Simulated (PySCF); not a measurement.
**FH2OSi (SMILES O[SiH]F) at RPA@PBE/STO-3G**

Aim: the energy change on altering one bond length of FH2OSi at RPA@PBE/STO-3G, from 2 runs. The job is set up through a Python script.

Program for the calculation: PySCF 2.14.0.

### Step 1. The structure to begin with

FH2OSi has 5 atoms, charge 0, and is taken as a doublet. SMILES: `O[SiH]F`. Geometry: relaxed at PBE0-D4/def2-TZVP.

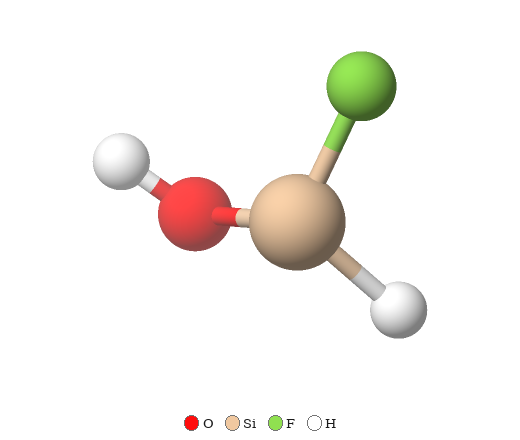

The structure, seen from a chosen angle (oxygen red, silicon light orange, fluorine green, hydrogen white).

### Step 2. A single-point energy at RPA@PBE/STO-3G

job.py

```python
from pyscf import gto, dft
from pyscf.gw.urpa import URPA

molecule = gto.M(
    atom='''
O       -0.615200      -0.884600      -0.276300
Si       0.283900       0.245700       0.493100
F        0.207000       1.646500      -0.283100
H       -1.564500      -0.765100      -0.338000
H        1.688800      -0.242600       0.404400
''',
    charge=0,
    verbose=3,
    spin=1,
    basis='sto-3g',
    max_memory=1860,
)

mf = dft.UKS(molecule)
mf.xc = 'pbe'
mf.grids.level = 5
mf.conv_tol = 1e-10
mf.kernel()
if not mf.converged:
    mf = mf.newton().run(mf.mo_coeff, mf.mo_occ)

rpa = URPA(mf, frozen=7)
rpa.kernel()
e_exx = mf.to_hf().energy_tot(mf.make_rdm1())
etot = e_exx + rpa.e_corr
print('E(%s) = %.9f' % ('PBE', etot))
```

The run is started by

```
$ OMP_NUM_THREADS=1 python job.py
```

Log:

```text
WARN: HOMO -0.145893713235082 >= LUMO -0.145893713235081

converged SCF energy = -459.513447576635  <S^2> = 0.75051315  2S+1 = 2.0005131
E(URPA) = -458.6363107916  E_corr = -0.20803631786614  E_hf = -458.428274473733
E(PBE) = -458.782179646
```

Run time: 5.4 s. Hardware: 1 thread of Arm Neoverse V1, shared host; peak memory 0.21 GiB.

### Step 3. The distorted shape

mol.xyz

```xyz
5
FH2OSi
O     -1.317674    -0.640442    -0.231948
Si    -0.418574     0.489858     0.537452
F     -0.495474     1.890658    -0.238748
H     -2.266974    -0.520942    -0.293648
H      1.688800    -0.242600     0.404400
```

input.py

```python
from pyscf import gto, dft
from pyscf.gw.urpa import URPA

system = gto.M(
    atom='mol.xyz',
    basis='sto-3g',
    spin=1,
    verbose=3,
    max_memory=1860,
    charge=0,
)

ks = dft.UKS(system, xc='pbe')
ks.grids.level = 5
ks.conv_tol = 1e-10
ks.kernel()
if not ks.converged:
    ks = ks.newton().run(ks.mo_coeff, ks.mo_occ)

rpa = URPA(ks, frozen=7)
rpa.kernel()
e_exx = ks.to_hf().energy_tot(ks.make_rdm1())
e_tot = e_exx + rpa.e_corr
print('Final energy', e_tot)
```

The run is started by

```
$ OMP_NUM_THREADS=1 python input.py
```

Log:

```text
WARN: HOMO -0.166719306215136 >= LUMO -0.16671930621514

converged SCF energy = -459.436523755162  <S^2> = 0.77142472  2S+1 = 2.0213112
E(URPA) = -458.553582456792  E_corr = -0.242214710576153  E_hf = -458.311367746216
Final energy -458.6983927472045
```

Run time: 6 s. Hardware: 1 thread of Arm Neoverse V1, shared host; peak memory 0.21 GiB.

### Step 4. Results

Level: RPA@PBE/STO-3G, 7 core orbitals frozen.

| quantity | value |
| --- | --- |
| first shape: total energy | -458.78218 Eh |
| first shape: dipole moment (PBE Kohn–Sham density) | 1.39 D |
| first shape: HOMO energy (PBE Kohn–Sham orbitals) (highest over α and β) | -0.28 eV |
| first shape: LUMO energy (PBE Kohn–Sham orbitals) (lowest over α and β) | 0.98 eV |
| first shape: RPA correlation energy (valence) | -208.0 mEh |
| first shape: ⟨S²⟩ | 0.751 |
| distorted shape: total energy | -458.69839 Eh |
| distorted shape: dipole moment (PBE Kohn–Sham density) | 2.56 D |
| distorted shape: HOMO energy (PBE Kohn–Sham orbitals) (highest over α and β) | -1.03 eV |
| distorted shape: LUMO energy (PBE Kohn–Sham orbitals) (lowest over α and β) | 0.39 eV |
| distorted shape: RPA correlation energy (valence) | -242.2 mEh |
| distorted shape: ⟨S²⟩ | 0.771 |
| energy change with the Si2–H5 bond stretched from 1.490 to 2.235 Å | 2.280 eV |

In words: With the Si2–H5 bond stretched from 1.490 to 2.235 Å the energy rises by 2.28 eV (53 kcal/mol). The first shape isn't relaxed at this level, so the change isn't measured from a minimum. Mulliken charges (first shape) of the mean-field density run from -0.40 on O1 to +0.54 on Si2; they depend strongly on the basis.
